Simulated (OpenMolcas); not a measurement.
# SnH2O2 (SMILES [OH][Sn][OH]): methods side by side

SnH2O2 has 5 atoms, charge 0, and is taken as a singlet. As SMILES, `[OH][Sn][OH]`. The shape is that of a PBE0-D4/def2-TZVP optimisation. This is one conformer, not always the lowest.

```xyz
5

O    -0.9843    0.1778   -0.6138
Sn   -0.1537   -0.9439    0.8009
O     1.5618    0.0029    0.6361
H    -1.9012   -0.0056   -0.8314
H     1.5272    0.6951   -0.0333
```

Each level gives the dipole moment (D). The values are calculated.

| level | kind | program | value (D) | CPU time |
| --- | --- | --- | --- | --- |
| PBE/def2-SVP (core potential) | GGA | OpenMolcas | 2.19 | 19 s |
| M06-L/def2-SVP (core potential) | meta-GGA | OpenMolcas | 2.44 | 26 s |
| TPSS/def2-SVP (core potential) | meta-GGA | OpenMolcas | 2.20 | 26 s |
| r2SCAN/def2-SVP (core potential) | meta-GGA | OpenMolcas | 2.31 | 21 s |
| B3LYP/def2-SVP (core potential) | global hybrid | OpenMolcas | 2.38 | 17 s |
| BHLYP/def2-SVP (core potential) | global hybrid | OpenMolcas | 2.62 | 14 s |
| M06-2X/def2-SVP (core potential) | hybrid meta-GGA | OpenMolcas | 2.48 | 20 s |
| PBE0/def2-SVP (core potential) | global hybrid | OpenMolcas | 2.41 | 16 s |

The values span 2.19 to 2.62 D. CPU times are rough (shared hosts): they show what a rung costs within a factor of a few.

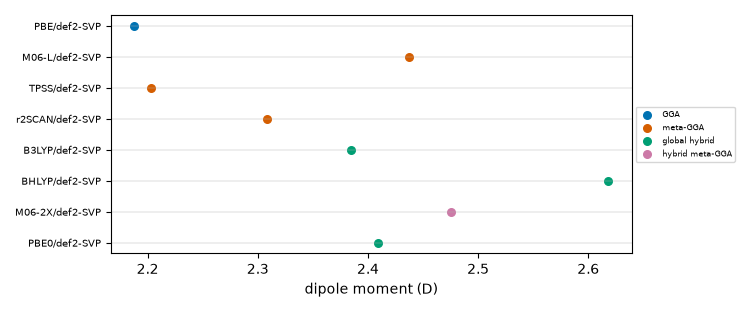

The values of the table, level by level.

Hardware for the timed runs behind this: one thread of Arm Neoverse V1. The machines were shared with other jobs.
